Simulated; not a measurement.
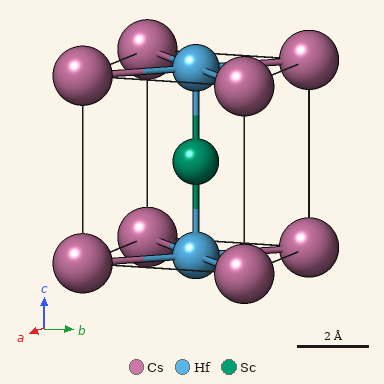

The crystal in a ball-and-stick representation, seen slightly off an axis. Atoms at the boundary of the conventional unit cell (the box) are drawn once for each face, edge or corner they touch. Cell: a = 4.94 Å, b = 4.94 Å, c = 5.39 Å, α = 90.00°, β = 90.00°, γ = 90.00°.

Origin of the cell: a random cell made by a generator, so it need not be a real form of the compound. Earlier steps of the study may have refined or changed the cell and positions. It went into a calculation with the program.

Q: Describe the arrangement of the atoms.

A: Its composition is CsHfSc. It belongs to space group P4/mmm (No. 123) and has a primitive tetragonal lattice. Atoms per cell: 3 (1 Cs, 1 Hf, 1 Sc). The coordination shell of Cs holds four Hf in a square planar arrangement at about 3.5 Å. The Hf atoms are each bonded to four Cs and two Sc in a distorted octahedral arrangement (about 3.5 Å to Cs, 2.7 Å to Sc). Each Sc is bonded to two Hf in a linear arrangement at about 2.7 Å. The bonds build a three-dimensional framework.

Setup: DFT PBE, scalar-relativistic, plane waves, PAW; a 420 eV plane-wave basis, a 10×10×10 mesh of k-points, Gaussian smearing of 0.1 eV, no spin polarisation.

Q: Is it conducting or gapped at this level?

A: A metal: bands cross the Fermi level.

Q: Give the Bader charge of each element.

A: Cs +0.29 e; Hf -0.81 e; Sc +0.52 e.

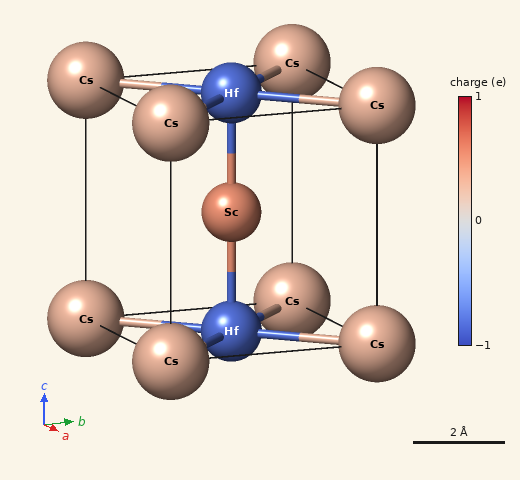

The atoms coloured by those charges. The run's cell of 3 atoms is drawn.

Q: Is this an equilibrium geometry for the method given?

A: Yes. All forces vanish to within 0.01 eV/Å. The pressure is 0.0 GPa, close to zero.

Timing: the PBE single point behind this (3 atoms in its input) needed 75 s of wall time on one thread of Arm Neoverse V2, with a peak memory of 0.79 GiB. Launch command: `dft run input.yaml --threads 1 --pin off --max-ram 2560MiB --backend cpu --events-out ev --progress --plain --runs-dir out`. The host was shared, so the time is rough. The program was a development build.
